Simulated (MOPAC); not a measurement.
# Frequency calculation of SiHBr

The run: frequency calculation of SiHBr, SMILES [SiH]Br. Method and program: PM6, closed shell (MOPAC 23.2.5).

The geometry was optimised with PM6.

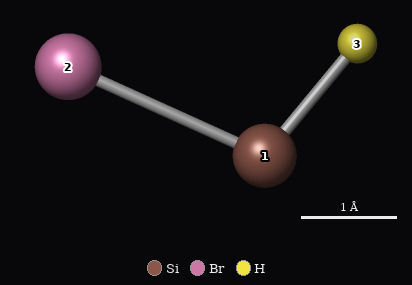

Figure 1. The input geometry (ball-and-stick view, seen on its broad side; atoms are numbered from 1 in the order of the input).

Input (calc.mop)
```
FORCE THERMO(200,600,200) PM6 AUX(PRECISION=6) T=10M THREADS=1

[SiH]Br
Si -0.619369 1 0.488200 1 -0.294069 1
Br 1.362147 1 0.427350 1 0.818357 1
H -0.950358 1 -0.977130 1 -0.614732 1
```

Launched with:
```bash
mopac calc.mop
```

Output
```
MOPAC v23.2.5
PM6 CALCULATION RESULTS

 *  PM6        - The PM6 Hamiltonian to be used
 *  FORCE      - FORCE CALCULATION SPECIFIED
 *  THREADS=1  - MULTI-THREADING NOT USED
 *  AUX        - OUTPUT AUXILIARY INFORMATION
 *  THERMO     - THERMODYNAMIC QUANTITIES TO BE CALCULATED
FORCE THERMO(200,600,200) PM6 AUX(PRECISION=6) T=10M THREADS=1

 [SiH]Br
   ATOM   CHEMICAL          X               Y               Z
  NUMBER   SYMBOL      (ANGSTROMS)     (ANGSTROMS)     (ANGSTROMS)

     1      Si         -0.61936900  *   0.48820000  *  -0.29406900  *
     2      Br          1.36214700  *   0.42735000  *   0.81835700  *
     3       H         -0.95035800  *  -0.97713000  *  -0.61473200  *

          CARTESIAN COORDINATES

    NO.       ATOM           X           Y           Z

     1        Si         -0.6194      0.4882     -0.2941
     2        Br          1.3621      0.4274      0.8184
     3         H         -0.9504     -0.9771     -0.6147

           Empirical Formula: H Si Br  =     3 atoms

      MOLECULAR POINT GROUP   :   Cs

      RHF CALCULATION, NO. OF DOUBLY OCCUPIED LEVELS = 6

          HEAT OF FORMATION =      37.725252 KCALS/MOLE

          CARTESIAN COORDINATE DERIVATIVES

   NUMBER  ATOM         X            Y            Z

     1      Si      0.000257     0.003674     0.000000
     2      Br      0.000452    -0.000931     0.000000
     3       H     -0.000709    -0.002743     0.000000

 DIPOLE           X         Y         Z       TOTAL
 POINT-CHG.    -2.856    -0.149     0.000     2.860
 HYBRID         1.040     0.962     0.000     1.416
 SUM           -1.817     0.813     0.000     1.990

          GRADIENT NORM =   0.00476

          MOLECULAR WEIGHT =  109.00

          ROTATIONAL CONSTANTS IN CM(-1)

          A =    8.01061719   B =    0.15074320   C =    0.14795892

           PRINCIPAL MOMENTS OF INERTIA IN UNITS OF 10**(-40)*GRAM-CM**2

          A =        3.4945   B =      185.6983   C =      189.1927

          ORIENTATION OF MOLECULE IN FORCE CALCULATION

    NO.       ATOM         X         Y         Z

     1         Si      -1.6627   -0.0137    0.0000
     2         Br       0.6105   -0.0137    0.0000
     3          H      -2.0689    1.4677    0.0000

    FIRST DERIVATIVES WILL BE USED IN THE CALCULATION OF SECOND DERIVATIVES

          ESTIMATED TIME TO COMPLETE CALCULATION =        0.07 SECONDS

    FOR POINT-GROUP Cs   THERE ARE   2 UNIQUE SYMMETRY FUNCTIONS.

 STEP:   1 TIME =     0.00 SECS, INTEGRAL =      0.00 TIME LEFT:    599.99
 STEP:   2 TIME =     0.00 SECS, INTEGRAL =      0.01 TIME LEFT:    599.99
 STEP:   3 TIME =     0.01 SECS, INTEGRAL =      0.02 TIME LEFT:    599.98
 STEP:   4 TIME =     0.00 SECS, INTEGRAL =      0.02 TIME LEFT:    599.98
 STEP:   5 TIME =     0.00 SECS, INTEGRAL =      0.02 TIME LEFT:    599.97
 STEP:   6 TIME =     0.00 SECS, INTEGRAL =      0.03 TIME LEFT:    599.97
 STEP:   7 TIME =     0.00 SECS, INTEGRAL =      0.03 TIME LEFT:    599.96
 STEP:   8 TIME =     0.00 SECS, INTEGRAL =      0.04 TIME LEFT:    599.96
 STEP:   9 TIME =     0.01 SECS, INTEGRAL =      0.04 TIME LEFT:    599.95

(To convert to Hartree/Bohr^2, multiply by (10^(-21) x N x a0^2)/(4.184 x 627.51) =  0.0642)

           FORCE MATRIX IN MILLIDYNES/ANGSTROM

                 Si  1      Br  2       H  3
 ------------------------------------------
    Si    1   2.711282
    Br    2   1.191311   1.344404
     H    3   2.260053   0.193117   2.306123

          HEAT OF FORMATION =      37.725252 KCALS/MOLE

          ZERO POINT ENERGY       4.062 KCAL/MOL

           NORMAL COORDINATE ANALYSIS (Total motion = 1 Angstrom)

   Root No.       1         2         3

                 1 A'      2 A'      3 A'

                 310.1     529.3    2001.7

           1    0.5225    0.0047    0.0100
           2    0.0137   -0.0319   -0.0326
           3   -0.0000    0.0000    0.0000
           4   -0.1810   -0.0133   -0.0000
           5   -0.0022    0.0081   -0.0002
           6    0.0000   -0.0000    0.0000
           7   -0.2109    0.9202   -0.2787
           8   -0.2081    0.2448    0.9246
           9    0.0000   -0.0000   -0.0000

           MASS-WEIGHTED COORDINATE ANALYSIS (NORMAL COORDINATES)

   Root No.       1         2         3

                 1 A'      2 A'      3 A'

                 310.1     529.3    2001.7

           1    0.8595    0.0254    0.0539
           2    0.0226   -0.1722   -0.1751
           3   -0.0000    0.0000    0.0000
           4   -0.5022   -0.1208   -0.0001
           5   -0.0061    0.0740   -0.0019
           6    0.0000   -0.0000    0.0000
           7   -0.0657    0.9417   -0.2837
           8   -0.0648    0.2505    0.9412
           9    0.0000   -0.0000   -0.0000

          DESCRIPTION OF VIBRATIONS

 VIBRATION          1    1A'         ATOM PAIR     ENERGY CONTRIBUTION    RADIAL
 FREQUENCY           310.09         Si1 -- Br2         +65.4% (103.7%)    100.0%
 TRANSITION DIPOLE   3.0994         Si1 -- H 3         +34.6% ( 75.5%)      3.0%
 TRAVEL (Ang.)       0.1032
 REDUCED MASS       20.4319
 EFFECTIVE MASS     40.4756
 FORCE CONSTANT      1.1576

 VIBRATION          2    2A'         ATOM PAIR     ENERGY CONTRIBUTION    RADIAL
 FREQUENCY           529.34         Si1 -- H 3         +98.1% ( 98.1%)      2.7%
 TRANSITION DIPOLE   0.3917         Si1 -- Br2          +1.9% ( 13.7%)     26.1%
 TRAVEL (Ang.)       0.3630
 REDUCED MASS        0.9669
 EFFECTIVE MASS      2.0376
 FORCE CONSTANT      0.1596

 VIBRATION          3    3A'         ATOM PAIR     ENERGY CONTRIBUTION    RADIAL
 FREQUENCY          2001.66         Si1 -- H 3         +99.9% (100.0%)     99.9%
 TRANSITION DIPOLE   0.0838         Si1 -- Br2          +0.1% (  3.5%)      8.8%
 TRAVEL (Ang.)       0.1861
 REDUCED MASS        0.9730
 EFFECTIVE MASS      1.3205
 FORCE CONSTANT      2.2969

      SYMMETRY NUMBER FOR POINT-GROUP Cs  =  1

          SYSTEM IS A GROUND STATE

 [SiH]Br

          MOLECULE IS NOT LINEAR

          THERE ARE  3 GENUINE VIBRATIONS IN THIS SYSTEM
          THIS THERMODYNAMICS CALCULATION IS LIMITED TO
          MOLECULES WHICH HAVE NO INTERNAL ROTATIONS

                    CALCULATED THERMODYNAMIC PROPERTIES
                                          *
   TEMP. (K)   PARTITION FUNCTION   H.O.F.    ENTHALPY  HEAT CAPACITY ENTROPY
                                   KCAL/MOL   CAL/MOLE    CAL/K/MOL  CAL/K/MOL

 298.00  VIB.     0.1397D+01                   383.3313     2.8505     1.9504
         ROT.     0.1250D+05                   888.2803     2.9808    21.7270
         INT.     0.1746D+05                  1271.6116     5.8313    23.6774
         TRA.     0.1100D+28                  1480.4672     4.9680    39.9726
         TOT.                       37.725    2752.0788    10.7993    63.6500

 200.00  VIB.     0.1146D+01                   141.0802     2.0028     0.9759
         ROT.     0.6872D+04                   596.1613     2.9808    20.5383
         INT.     0.7874D+04                   737.2415     4.9836    21.5142
         TRA.     0.6049D+27                   993.6021     4.9680    37.9914
         TOT.                       36.704    1730.8436     9.9516    59.5056

 400.00  VIB.     0.1749D+01                   701.5329     3.3522     2.8651
         ROT.     0.1944D+05                  1192.3226     2.9808    22.6044
         INT.     0.3400D+05                  1893.8555     6.3330    25.4696
         TRA.     0.1711D+28                  1987.2043     4.9680    41.4350
         TOT.                       38.854    3881.0597    11.3010    66.9046

 600.00  VIB.     0.2673D+01                  1442.4978     4.0218     4.3582
         ROT.     0.3571D+05                  1788.4838     2.9808    23.8130
         INT.     0.9546D+05                  3230.9816     7.0026    28.1712
         TRA.     0.3143D+28                  2980.8064     4.9680    43.4494
         TOT.                       41.185    6211.7880    11.9706    71.6206

   *: NOTE: HEATS OF FORMATION ARE RELATIVE TO THE
            ELEMENTS IN THEIR STANDARD STATE AT 298K
              (=  Standard Enthalpy of Formation).

            Hvib:  Zero-point energy is not included.
                   frequencies of less than zero cm-1 are not included.
            Hrot = (3/2)RT
            Htra = (3/2)RT + pV = (5/2)RT

            Heat capacity is Cp, not Cv

           FORCE CONSTANT IN CARTESIAN COORDINATES (Millidynes/A)

    ATOM   CHEMICAL       X               Y               Z
   NUMBER   SYMBOL  FORCE CONSTANT  FORCE CONSTANT  FORCE CONSTANT

      1      Si        1.371621        2.172698        0.004406
      2      Br        1.333161        0.072461        0.000051
      3       H        0.339355        2.118481        0.002840

 *                    *
 * JOB ENDED NORMALLY *
 *                    *

 TOTAL JOB TIME:             0.06 SECONDS

 == MOPAC DONE ==
```

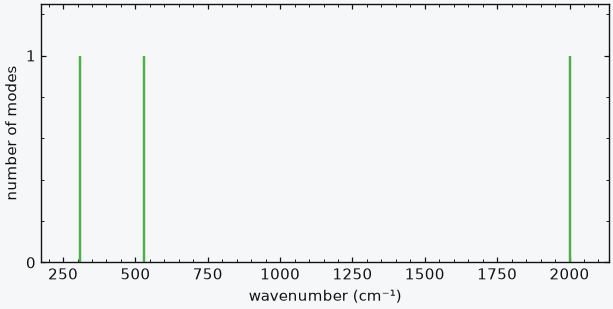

Figure 2. Harmonic vibrational wavenumbers from the force constants; neighbouring modes closer than 8 cm⁻¹ are counted in one stick. 3 modes from 310 to 2002 cm⁻¹, none imaginary.

Summary

- outcome: converged
- heat of formation: 37.73 kcal/mol
- basis functions: 19
- zero-point energy: 0.006472 hartree
- wavenumbers, lowest and highest: 310 and 2002 cm⁻¹
- hardware: 1 thread of Arm Neoverse N1, 54 GiB of memory available, shared host
- peak memory: 0.083 GiB

Notes

MOPAC's energies along a path are heats of formation.
